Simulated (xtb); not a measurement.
**C2H4Si (Si(CCH)H3) at GFN0-xTB**

Aim: the energy change on altering one bond length of C2H4Si (Si(CCH)H3) at GFN0-xTB, from 2 runs. 

Program for the calculation: xtb 6.7.1.

8 further runs of the same task are left out: 1 for a known fault of the program, 7 set aside as unsound or not needed.

## Step 1: The molecule

C2H4Si has 7 atoms, charge 0, and is taken as a singlet. SMILES: `[H][Si]([H])([H])C#C`. The shape is that of a GFN2-xTB optimisation.

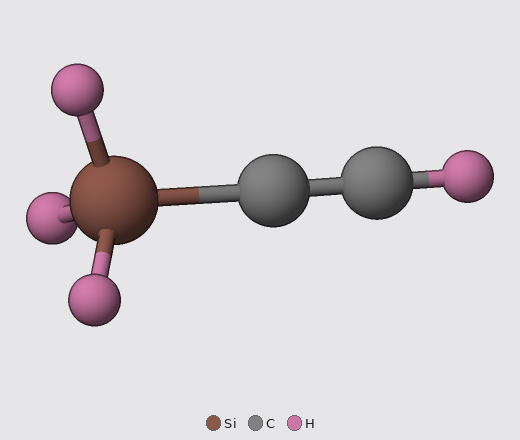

Viewed from a chosen angle; silicon brown, carbon grey, hydrogen pink.

## Step 2: Energy and forces at GFN0-xTB

The input, xcontrol:

```
$chrg 0
$spin 0
$end
```

The input, coord:

```
$coord
     -0.002475541223      0.005820356464     -2.061785688273  si
     -0.016913048815      0.002570027529      1.431051799657  c
     -0.000000000000     -0.008995096353      3.702672676808  c
      0.011810788279     -0.017574452959      5.691458244887  h
      2.633956964287      0.014361918547     -2.905718478270  h
     -1.320502821366      2.279935672100     -2.927601506793  h
     -1.305857443900     -2.276137322589     -2.930095945277  h
$end
```

The run is started by

```bash
xtb coord --gfn 0 --input xcontrol --json --grad > xtb.out
```

Log:

```text
* xtb version 6.7.1
[...]
          :  # basis functions                  26          :
[...]
          :  # electrons                        16          :
[...]
 Zeroth order Hamiltonian       ...        0 min,  0.000 sec ( 11.378%)
[...]
         ::                     SUMMARY                     ::
         :::::::::::::::::::::::::::::::::::::::::::::::::::::
         :: total energy              -8.249680027684 Eh    ::
         :: gradient norm              0.015986236944 Eh/a0 ::
         :: HOMO-LUMO gap              5.394139800049 eV    ::
         ::.................................................::
         :: H0 energy                 -8.380083325939 Eh    ::
         :: repulsion energy           0.179685839256 Eh    ::
         :: electrostat energy        -0.048053100391 Eh    ::
         :: -> Gsolv                   0.000000000000 Eh    ::
         ::    -> Gsasa                0.000000000000 Eh    ::
         ::    -> Gshift               0.000000000000 Eh    ::
         :: dispersion energy         -0.001229440609 Eh    ::
         :: short-range corr.          0.000000000000 Eh    ::
         :: add. restraining           0.000000000000 Eh    ::
         :: total charge               0.000000000000 e     ::
         :::::::::::::::::::::::::::::::::::::::::::::::::::::
[...]
         8        2.0000           -0.4594651             -12.5027 (HOMO)
         9                         -0.2612341              -7.1085 (LUMO)
[...]
     #   Z          covCN         q      C6AA      α(0)
     1  14 si       3.636     0.517   137.179    21.681
     2   6 c        1.862    -0.245    39.117    10.091
     3   6 c        1.910    -0.166    36.449     9.739
     4   1 h        0.928     0.151     1.386     1.841
     5   1 h        0.918    -0.086     5.084     3.526
     6   1 h        0.918    -0.086     5.090     3.528
     7   1 h        0.918    -0.086     5.088     3.528
[...]
     #   Z sym  total        # sym  WBO       # sym  WBO       # sym  WBO
 ---------------------------------------------------------------------------
     1  14 si   3.717 --     2 c    0.900     6 h    0.891     7 h    0.891
                             5 h    0.891     3 c    0.125
     2   6 c    3.805 --     3 c    2.871     1 si   0.900
     3   6 c    3.964 --     2 c    2.871     4 h    0.962     1 si   0.125
     4   1 h    0.986 --     3 c    0.962
     5   1 h    0.908 --     1 si   0.891
     6   1 h    0.908 --     1 si   0.891
     7   1 h    0.908 --     1 si   0.891
 ---------------------------------------------------------------------------
[...]
          | TOTAL ENERGY               -8.249680027684 Eh   |
          | GRADIENT NORM               0.015986236944 Eh/α |
          | HOMO-LUMO GAP               5.394139800049 eV   |
           -------------------------------------------------
[...]
```

Standard error:

```text
normal termination of xtb
```

Run time: 0.029 s. Hardware: 1 thread of Intel Xeon Platinum 8375C at 2.90GHz (Ice Lake), shared host.

## Step 3: The distorted shape

xcontrol is that of step 2.

The input, in.coord:

```
$coord angs
    -0.4198080     0.0017240    -0.9570870  Si
    -0.4274480     0.0000040     0.8912430  C
    -0.4184980    -0.0061160     2.0933330  C
    -0.4122480    -0.0106560     3.1457530  H
     1.3938300     0.0076000    -1.5376400  H
    -1.1172780     1.2051340    -1.4152570  H
    -1.1095280    -1.2058360    -1.4165770  H
$end
```

The run is started by

```bash
xtb in.coord --grad -I xcontrol --gfn 0 > run.log
```

Log, shortened:

```text
* xtb version 6.7.1
[...]
          :  # basis functions                  26          :
[...]
          :  # electrons                        16          :
[...]
 Zeroth order Hamiltonian       ...        0 min,  0.000 sec ( 11.520%)
[...]
         ::                     SUMMARY                     ::
         :::::::::::::::::::::::::::::::::::::::::::::::::::::
         :: total energy              -8.222738354345 Eh    ::
         :: gradient norm              0.052722089835 Eh/a0 ::
         :: HOMO-LUMO gap              4.700337676754 eV    ::
         ::.................................................::
         :: H0 energy                 -8.341801749457 Eh    ::
         :: repulsion energy           0.169754546864 Eh    ::
         :: electrostat energy        -0.049228420060 Eh    ::
         :: -> Gsolv                   0.000000000000 Eh    ::
         ::    -> Gsasa                0.000000000000 Eh    ::
         ::    -> Gshift               0.000000000000 Eh    ::
         :: dispersion energy         -0.001462731692 Eh    ::
         :: short-range corr.          0.000000000000 Eh    ::
         :: add. restraining           0.000000000000 Eh    ::
         :: total charge              -0.000000000000 e     ::
         :::::::::::::::::::::::::::::::::::::::::::::::::::::
[...]
         8        2.0000           -0.4595435             -12.5048 (HOMO)
         9                         -0.2868092              -7.8045 (LUMO)
[...]
     #   Z sym  total        # sym  WBO       # sym  WBO       # sym  WBO
 ---------------------------------------------------------------------------
     1  14 Si   3.577 --     2 C    0.907     6 H    0.888     7 H    0.888
                             5 H    0.747     3 C    0.129
     2   6 C    3.816 --     3 C    2.867     1 Si   0.907
     3   6 C    3.963 --     2 C    2.867     4 H    0.962     1 Si   0.129
     4   1 H    0.986 --     3 C    0.962
     5   1 H    0.790 --     1 Si   0.747
     6   1 H    0.920 --     1 Si   0.888
     7   1 H    0.920 --     1 Si   0.888
 ---------------------------------------------------------------------------
[...]
          | TOTAL ENERGY               -8.222738354345 Eh   |
          | GRADIENT NORM               0.052722089835 Eh/α |
          | HOMO-LUMO GAP               4.700337676754 eV   |
           -------------------------------------------------
[...]
```

Standard error:

```text
normal termination of xtb
```

Wall time 0.03 s (1 thread of Intel Xeon Platinum 8375C at 2.90GHz (Ice Lake), shared host).

## Step 4: Summary of results

Level: GFN0-xTB.

| quantity | value |
| --- | --- |
| first shape: total energy | -8.24968 Eh |
| first shape: dipole moment | 0.50 D |
| first shape: HOMO energy | -12.50 eV |
| first shape: LUMO energy | -7.11 eV |
| first shape: HOMO–LUMO gap | 5.39 eV |
| first shape: dispersion energy | -3.23 kJ/mol |
| first shape: largest force on an atom | 0.537 eV/Å |
| first shape: mean polarisability (D4 model) | 53.9 bohr³ |
| distorted shape: total energy | -8.22274 Eh |
| distorted shape: dipole moment | 2.53 D |
| distorted shape: HOMO energy | -12.50 eV |
| distorted shape: LUMO energy | -7.80 eV |
| distorted shape: HOMO–LUMO gap | 4.70 eV |
| distorted shape: dispersion energy | -3.84 kJ/mol |
| distorted shape: largest force on an atom | 2.154 eV/Å |
| distorted shape: mean polarisability (D4 model) | 64.2 bohr³ |
| energy change with the Si1–H5 bond stretched from 1.465 to 1.904 Å | 0.733 eV |

In words: With the Si1–H5 bond stretched from 1.465 to 1.904 Å the energy rises by 0.73 eV (16.9 kcal/mol). The first shape isn't relaxed at this level, so the change isn't measured from a minimum. The largest force (first shape) is 0.54 eV/Å: the shape isn't a stationary point for this species at this level.
